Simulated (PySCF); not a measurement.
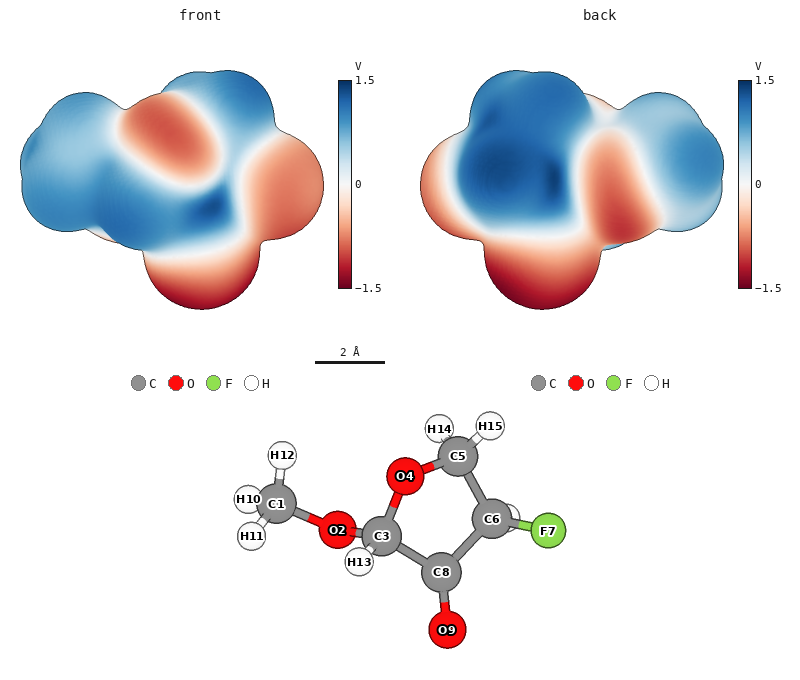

Figure 1: C5H7FO3. The electrostatic potential painted on the density surface at 0.002 e/bohr³, seen from the front and from behind; red is negative and blue positive. The bare structure is drawn below in the same view.

Geometry: GFN2-xTB.

The calculation used PBE0/def2-SVPD, SCF density, gas phase (PySCF).

```
atom    x (Å)    y (Å)    z (Å)
   C   2.4072  -0.4585   0.4592
   O   1.1763  -0.7610  -0.1731
   C   0.4411   0.3714  -0.5364
   O  -0.1038   1.0502   0.5575
   C  -1.3151   0.4076   0.9311
   C  -1.9323  -0.1511  -0.3511
   F  -2.9528   0.6463  -0.8119
   C  -0.7611  -0.1390  -1.3457
   O  -0.7832  -0.4485  -2.4938
   H   2.8481  -1.4170   0.7216
   H   3.0696   0.0827  -0.2239
   H   2.2472   0.1411   1.3593
   H   1.0588   1.0857  -1.1006
   H  -1.1082  -0.4021   1.6403
   H  -1.9527   1.1603   1.3957
   H  -2.3466  -1.1592  -0.2444
```

**Where is the surface potential most negative and most positive?**

The most negative region (about −1.4 V, or −32 kcal/mol for a unit charge) lies over O9, the most positive (about +1.3 V, or +30 kcal/mol for a unit charge) over C6, C8 and H16. O9 is a likely acceptor of a hydrogen bond.

**How polar is the molecule by this calculation?**

Its dipole moment is 3.33 D.

Timing: a run of the TDDFT PBE0/def2-SVPD calculation behind this (16 atoms in its input) took 61 s of wall time on one thread of Intel Xeon Platinum 8375C, with a peak memory of 0.99 GiB. The host was shared with other jobs, which can slow a run.
